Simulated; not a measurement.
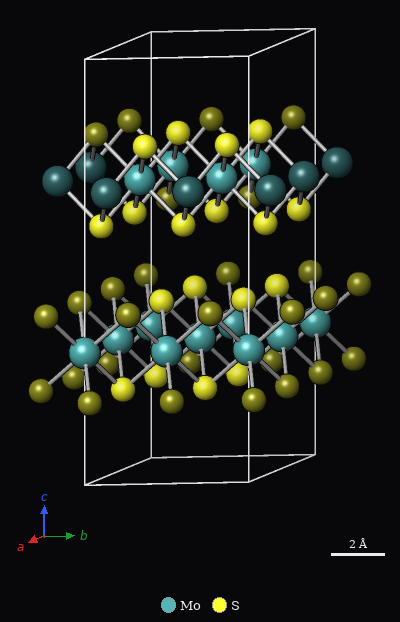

*The starting structure (ball-and-stick view of the 2 × 2 repeat of the cell, with the vacuum cut short, seen slightly off an axis; neighbours outside the cell are drawn fainter).*

Near neighbours in the crystal (not all of them lie inside the picture): Mo has 6 S at 2.42 Å; S has 3 Mo at 2.42 Å.

## Geometry relaxation of MoS2 (part 1 of 2)

The run: geometry relaxation of MoS2 (slab, 6 atoms in the cell). Method and program: DFT PBE+D3(BJ), scalar-relativistic, plane waves, PAW, no spin polarisation.

The input holds or restrains some coordinates.

Input file:
```yaml
crystal:
  lattice:
    - [3.1348060201, 0.0, 0.0]
    - [-1.56740301, 2.7148216493, 0.0]
    - [0.0, 0.0, 23.9377984851]
  atoms:
    - { symbol: Mo, position: [0.0, 0.0, 0.255142177] }
    - { symbol: S, position: [0.3333333333, 0.6666666667, 0.3220801335] }
    - { symbol: S, position: [0.6666666667, 0.3333333333, 0.1879872121] }
    - { symbol: Mo, position: [1.1666666667, 1.3333333333, 0.5154450618] }
    - { symbol: S, position: [0.8333333333, 0.6666666667, 0.582598693] }
    - { symbol: S, position: [0.5, 1.0, 0.4485050701] }
basis:
  ecutwfc: 420
kpoints:
  mp_grid: { grid: [12, 12, 1] }
hamiltonian:
  xc: pbe
  dispersion: d3bj
scf:
  occupations: { method: gaussian, width: 0.1 }
output:
  forces: true
  eigenvalues: true
relax:
  adjacent_minimum: "off"
  f_tol: 0.003
  max_steps: 20
  constraints: [{ site: 2 }, { sites: [0, 1, 3, 4, 5], fix: xy }]
efield:
  axis: 3
  dipole_correction: true
  ramp_width: 0.04
```

Machine: 1 thread of Arm Neoverse N1, 98 GiB of memory available, shared host.

Launch command:
```bash
dft run input.yaml --threads 1 --pin off --max-ram 3072MiB --backend cpu --events-out ev --progress --plain --runs-dir out
```

The program's output:
```
Engine: dft, aarch64-unknown-linux-gnu
Pseudopotentials: kind: paw
Pseudopotential: Mo, paw, valence charge 14, recommended cutoff 420 eV (normal), Mo.paw
Pseudopotential: S, paw, valence charge 6, recommended cutoff 420 eV (normal), S.paw
Functional definition: PBE
  parameter kappa = 0.804
  parameter beta = 0.06672455060314922
  exchange = pbe_x(kappa = kappa, mu = beta*pi^2/3)
  correlation = pbe_c(beta = beta)
Crystal: 6 atoms, lattice volume = 203.721 Å³
Basis set: ecut = 420 eV, 3957 PW (Γ), exchange–correlation on 48×48×324 points (8 copies of the dense FFT grid, shifted against one another)
Bands: 32, of which v1, the nominal top of the filled ones, is band 26 counted from 1 (25 counted from 0)
Symmetry: 2 space group operations
Space group: Cm (ITA 8), of the structure as read, at distance tolerance 5.9e-5 Å
k-points: 43 of 144 (time reversal used)
Non-local potential: Mo, projectors of the file, l = 0: 3, l = 1: 2, l = 2: 2, l = 3: 1
Non-local potential: S, projectors of the file, l = 0: 2, l = 1: 2, l = 2: 2
PAW form: soft (Blöchl's): semilocal exchange-correlation on the pseudo side does not see the compensation charge
PAW one-centre angular grid: Mo, 590 points (default); XC on 64 Gauss nodes
PAW one-centre angular grid: S, 110 points (default); XC on 64 Gauss nodes
Initial density: superposition of atomic densities (neutral atoms: chi_scale 0, normalization atom), corrected by the library's trained network
Initial wavefunctions: pseudopotential atomic-orbital guess
Functional: x = pbe(κ = 0.804, μ = 0.2195149727645171), c = pbe(β = 0.06672455060314922)
SCF iter   1: F=—  HF=-13526.098095 eV  |F-HF|=—  |Δ(HF+E_count)|=         —  Δρ=3.61e-3  dr2=5.79e-2  ethr=1.77e-3  p=-0.000 e·Å  D=-2.75e-5 V/Å  ΔV_dip=0.00 eV  dr2_dipole=3.18e-4  V_vac-E_F(+/−)=5.23/5.23 eV  ⟨swp⟩=8.4  Hψ=7152  notcnv=0
efield: sawtooth ramp at fractional position 0.8653 (placed from the atoms, in the widest stretch of the axis that holds none; the zero of the levels goes with the place), width 0.0400; the density the first Hamiltonian is built on has a dipole p = -0.000 e·Å; the dipole correction subtracts the counter field D = -2.75e-5 V/Å, which shifts the + side's vacuum level by +0.00 eV against the − side's; the planar-averaged density in the ramp window peaks in size at 7.5e-5 e/Å³
preconditioner: auto → LDOS  [metal: Δε(μ)=0.055 eV  Ē_g=7.423 eV  σ=0.100 eV  W_gap=0.30  n_scr=16 (ndim 8)  ℏωp=15.6 eV  f_vac=0.468  D(μ)=3.17/eV (n_scr^D=12)  β→1.0]
SCF iter   2: F=—  HF=-13526.096013 eV  |F-HF|=—  |Δ(HF+E_count)|=   2.08e-3  Δρ=1.38e-3  dr2=5.08e-3  ethr=1.11e-4  p=0.000 e·Å  D=2.19e-5 V/Å  ΔV_dip=-0.00 eV  dr2_dipole=6.81e-6  V_vac-E_F(+/−)=5.10/5.10 eV  ⟨swp⟩=2.8  Hψ=2889  notcnv=0
SCF iter   3: F=—  HF=-13526.095053 eV  |F-HF|=—  |Δ(HF+E_count)|=   9.60e-4  Δρ=3.72e-4  dr2=5.90e-4  ethr=9.78e-6  p=-0.000 e·Å  D=-2.09e-4 V/Å  ΔV_dip=0.00 eV  dr2_dipole=5.93e-7  V_vac-E_F(+/−)=5.11/5.10 eV  ⟨swp⟩=2.0  Hψ=2367  notcnv=0
SCF iter   4: F=—  HF=-13526.094918 eV  |F-HF|=—  |Δ(HF+E_count)|=   1.35e-4  Δρ=8.79e-5  dr2=2.58e-5  ethr=1.13e-6  p=-0.000 e·Å  D=-1.81e-4 V/Å  ΔV_dip=0.00 eV  dr2_dipole=2.32e-9  V_vac-E_F(+/−)=5.11/5.10 eV  ⟨swp⟩=2.9  Hψ=2812  notcnv=0
SCF iter   5: F=—  HF=-13526.094881 eV  |F-HF|=—  |Δ(HF+E_count)|=   3.65e-5  Δρ=2.10e-5  dr2=7.30e-7  ethr=4.96e-8  p=-0.000 e·Å  D=-1.99e-4 V/Å  ΔV_dip=0.00 eV  dr2_dipole=6.80e-9  V_vac-E_F(+/−)=5.11/5.10 eV  ⟨swp⟩=2.5  Hψ=2335  notcnv=0
SCF iter   6: F=-13526.094882 eV  HF=-13526.094882 eV  |F-HF|=7.91e-8  |Δ(HF+E_count)|=   7.74e-7  Δρ=6.41e-6  dr2=9.50e-8  ethr=4.33e-10  p=-0.000 e·Å  D=-2.03e-4 V/Å  ΔV_dip=0.00 eV  dr2_dipole=9.51e-10  V_vac-E_F(+/−)=5.11/5.10 eV  ⟨swp⟩=10.5  Hψ=7187  notcnv=0
SCF 1 converged in 6 iterations: F = -13526.094882 eV  dr2 = 9.50e-8
  greatest PAW one-centre occupation: 0.998 electrons in one spin orbital (limit 2), on the Mo atom at site 3 (counted from 0), in its partial waves of l = 0
relax step   1: F+E_penalty+E_count = -13526.09488216 eV  Δ(F+E_penalty+E_count) = +0.000e0 eV  max|allowed force component| = 4.925e-2 eV/Å  Δτ_max = 0.0000 Å  (6 SCF iters, dr2 threshold 2.25e-7 eV, accepted)
Initial density: handed on by an earlier stage of this run
Initial wavefunctions: those handed on with the density
iter 1 solved again at ethr=1.92e-4 eV; its pass at ethr=3.10e-3 eV (dr2=1.00e-1 eV) is discarded
SCF iter   1: F=—  HF=-13526.117535 eV  |F-HF|=—  |Δ(HF+E_count)|=         —  Δρ=7.26e-3  dr2=9.11e-2  ethr=1.92e-4  p=-0.000 e·Å  D=-2.06e-4 V/Å  ΔV_dip=0.00 eV  dr2_dipole=2.10e-4  V_vac-E_F(+/−)=5.10/5.09 eV  ⟨swp⟩=2.0  Hψ=5797  notcnv=0  defer=46
efield: sawtooth ramp at fractional position 0.8653 (handed on by an earlier solve), width 0.0400; the density the first Hamiltonian is built on has a dipole p = -0.000 e·Å; the dipole correction subtracts the counter field D = -2.06e-4 V/Å, which shifts the + side's vacuum level by +0.00 eV against the − side's; the planar-averaged density in the ramp window peaks in size at 2.0e-6 e/Å³
preconditioner: auto → LDOS  [metal: Δε(μ)=0.033 eV  Ē_g=7.420 eV  σ=0.100 eV  W_gap=0.19  n_scr=16 (ndim 8)  ℏωp=15.6 eV  f_vac=0.464  D(μ)=3.33/eV (n_scr^D=12)  β→1.0]
SCF iter   2: F=—  HF=-13526.108515 eV  |F-HF|=—  |Δ(HF+E_count)|=   9.02e-3  Δρ=3.20e-3  dr2=4.58e-2  ethr=1.75e-4  p=0.000 e·Å  D=3.19e-4 V/Å  ΔV_dip=-0.01 eV  dr2_dipole=2.47e-3  V_vac-E_F(+/−)=5.09/5.10 eV  ⟨swp⟩=2.2  Hψ=2581  notcnv=0  defer=46
SCF iter   3: F=—  HF=-13526.097235 eV  |F-HF|=—  |Δ(HF+E_count)|=   1.13e-2  Δρ=9.79e-4  dr2=3.09e-3  ethr=8.81e-5  p=0.001 e·Å  D=7.57e-4 V/Å  ΔV_dip=-0.02 eV  dr2_dipole=1.42e-4  V_vac-E_F(+/−)=5.08/5.10 eV  ⟨swp⟩=2.0  Hψ=2522  notcnv=0  defer=46
SCF iter   4: F=—  HF=-13526.096292 eV  |F-HF|=—  |Δ(HF+E_count)|=   9.43e-4  Δρ=1.88e-4  dr2=2.34e-4  ethr=5.94e-6  p=-0.000 e·Å  D=-7.19e-5 V/Å  ΔV_dip=0.00 eV  dr2_dipole=3.18e-5  V_vac-E_F(+/−)=5.10/5.10 eV  ⟨swp⟩=3.2  Hψ=2681  notcnv=0  defer=46
SCF iter   5: F=—  HF=-13526.096256 eV  |F-HF|=—  |Δ(HF+E_count)|=   3.65e-5  Δρ=5.80e-5  dr2=3.48e-5  ethr=4.50e-7  p=-0.000 e·Å  D=-2.56e-5 V/Å  ΔV_dip=0.00 eV  dr2_dipole=7.32e-6  V_vac-E_F(+/−)=5.10/5.10 eV  ⟨swp⟩=2.2  Hψ=2129  notcnv=0  defer=46
SCF iter   6: F=—  HF=-13526.096262 eV  |F-HF|=—  |Δ(HF+E_count)|=   6.34e-6  Δρ=1.41e-5  dr2=7.07e-7  ethr=6.70e-8  p=-0.000 e·Å  D=-1.51e-4 V/Å  ΔV_dip=0.00 eV  dr2_dipole=9.79e-8  V_vac-E_F(+/−)=5.10/5.10 eV  ⟨swp⟩=2.2  Hψ=1837  notcnv=0  defer=46
iter 7 did not close the SCF: its close was put off until two iterations running show no level that it waits for move by more than its bar (scf_convergence_deferred on its scf_iter line)
SCF iter   7: F=-13526.096263 eV  HF=-13526.096262 eV  |F-HF|=2.75e-8  |Δ(HF+E_count)|=   3.33e-7  Δρ=3.59e-6  dr2=2.63e-8  ethr=2.92e-10  p=-0.000 e·Å  D=-1.87e-4 V/Å  ΔV_dip=0.00 eV  dr2_dipole=7.24e-10  V_vac-E_F(+/−)=5.10/5.10 eV  ⟨swp⟩=11.6  Hψ=7495  notcnv=0
iter 8 did not close the SCF: its close was put off until two iterations running show no level that it waits for move by more than its bar (scf_convergence_deferred on its scf_iter line)
SCF iter   8: F=-13526.096263 eV  HF=-13526.096263 eV  |F-HF|=5.52e-9  |Δ(HF+E_count)|=   3.27e-8  Δρ=9.04e-7  dr2=1.99e-9  ethr=5.06e-11  p=-0.000 e·Å  D=-1.92e-4 V/Å  ΔV_dip=0.00 eV  dr2_dipole=8.65e-12  V_vac-E_F(+/−)=5.10/5.10 eV  ⟨swp⟩=2.3  Hψ=4587  notcnv=0
SCF iter   9: F=-13526.096263 eV  HF=-13526.096263 eV  |F-HF|=4.11e-10  |Δ(HF+E_count)|=   5.96e-9  Δρ=2.54e-7  dr2=2.18e-10  ethr=3.83e-12  p=-0.000 e·Å  D=-1.95e-4 V/Å  ΔV_dip=0.00 eV  dr2_dipole=1.22e-11  V_vac-E_F(+/−)=5.10/5.10 eV  ⟨swp⟩=1.2  Hψ=3941  notcnv=0
SCF 2 converged in 9 iterations: F = -13526.096263 eV  dr2 = 2.18e-10
  greatest PAW one-centre occupation: 0.998 electrons in one spin orbital (limit 2), on the Mo atom at site 0 (counted from 0), in its partial waves of l = 0
relax step   2: F+E_penalty+E_count = -13526.09626253 eV  Δ(F+E_penalty+E_count) = -1.380e-3 eV  max|allowed force component| = 6.655e-2 eV/Å  Δτ_max = 0.1132 Å  (9 SCF iters, dr2 threshold 1.52e-7 eV, accepted)
SCF iter   1: F=—  HF=-13526.098784 eV  |F-HF|=—  |Δ(HF+E_count)|=         —  Δρ=2.15e-3  dr2=7.93e-3  ethr=1.53e-4  p=-0.000 e·Å  D=-1.95e-4 V/Å  ΔV_dip=0.00 eV  dr2_dipole=3.92e-4  V_vac-E_F(+/−)=5.10/5.10 eV  ⟨swp⟩=2.2  Hψ=3116  notcnv=0  defer=45
efield: sawtooth ramp at fractional position 0.8653 (handed on by an earlier solve), width 0.0400; the density the first Hamiltonian is built on has a dipole p = -0.000 e·Å; the dipole correction subtracts the counter field D = -1.95e-4 V/Å, which shifts the + side's vacuum level by +0.00 eV against the − side's; the planar-averaged density in the ramp window peaks in size at 2.2e-6 e/Å³
preconditioner: auto → LDOS  [metal: Δε(μ)=0.042 eV  Ē_g=7.406 eV  σ=0.100 eV  W_gap=0.23  n_scr=16 (ndim 8)  ℏωp=15.6 eV  f_vac=0.466  D(μ)=3.32/eV (n_scr^D=12)  β→1.0]
SCF iter   2: F=—  HF=-13526.097741 eV  |F-HF|=—  |Δ(HF+E_count)|=   1.04e-3  Δρ=9.22e-4  dr2=3.90e-3  ethr=1.52e-5  p=0.000 e·Å  D=1.70e-5 V/Å  ΔV_dip=-0.00 eV  dr2_dipole=8.87e-5  V_vac-E_F(+/−)=5.10/5.10 eV  ⟨swp⟩=2.8  Hψ=2853  notcnv=0  defer=46
SCF iter   3: F=—  HF=-13526.096799 eV  |F-HF|=—  |Δ(HF+E_count)|=   9.42e-4  Δρ=3.03e-4  dr2=2.86e-4  ethr=7.49e-6  p=-0.000 e·Å  D=-3.79e-4 V/Å  ΔV_dip=0.01 eV  dr2_dipole=7.75e-6  V_vac-E_F(+/−)=5.11/5.10 eV  ⟨swp⟩=2.0  Hψ=2327  notcnv=0  defer=46
SCF iter   4: F=—  HF=-13526.096711 eV  |F-HF|=—  |Δ(HF+E_count)|=   8.74e-5  Δρ=5.17e-5  dr2=1.42e-5  ethr=5.49e-7  p=-0.000 e·Å  D=-1.79e-4 V/Å  ΔV_dip=0.00 eV  dr2_dipole=1.38e-6  V_vac-E_F(+/−)=5.10/5.10 eV  ⟨swp⟩=2.8  Hψ=2564  notcnv=0  defer=46
SCF iter   5: F=—  HF=-13526.096760 eV  |F-HF|=—  |Δ(HF+E_count)|=   4.88e-5  Δρ=1.46e-5  dr2=2.42e-6  ethr=2.73e-8  p=-0.000 e·Å  D=-2.17e-4 V/Å  ΔV_dip=0.01 eV  dr2_dipole=4.19e-7  V_vac-E_F(+/−)=5.11/5.10 eV  ⟨swp⟩=2.9  Hψ=2680  notcnv=0  defer=46
SCF iter   6: F=-13526.096760 eV  HF=-13526.096760 eV  |F-HF|=9.97e-9  |Δ(HF+E_count)|=   8.58e-8  Δρ=3.86e-6  dr2=5.94e-8  ethr=5.32e-10  p=-0.000 e·Å  D=-1.90e-4 V/Å  ΔV_dip=0.00 eV  dr2_dipole=1.43e-8  V_vac-E_F(+/−)=5.10/5.10 eV  ⟨swp⟩=9.0  Hψ=7392  notcnv=0
SCF 3 converged in 6 iterations: F = -13526.096760 eV  dr2 = 5.94e-8
relax step   3: F+E_penalty+E_count = -13526.09675980 eV  Δ(F+E_penalty+E_count) = -4.973e-4 eV  max|allowed force component| = 1.045e-2 eV/Å  Δτ_max = 0.0342 Å  (6 SCF iters, dr2 threshold 2.77e-7 eV, accepted)
```

Timing: the PBE+D3(BJ) relaxation behind this (6 atoms in its input) needed 3.6 min of wall time on one thread of Arm Neoverse N1. The machine was shared with other jobs. The program was a development build.
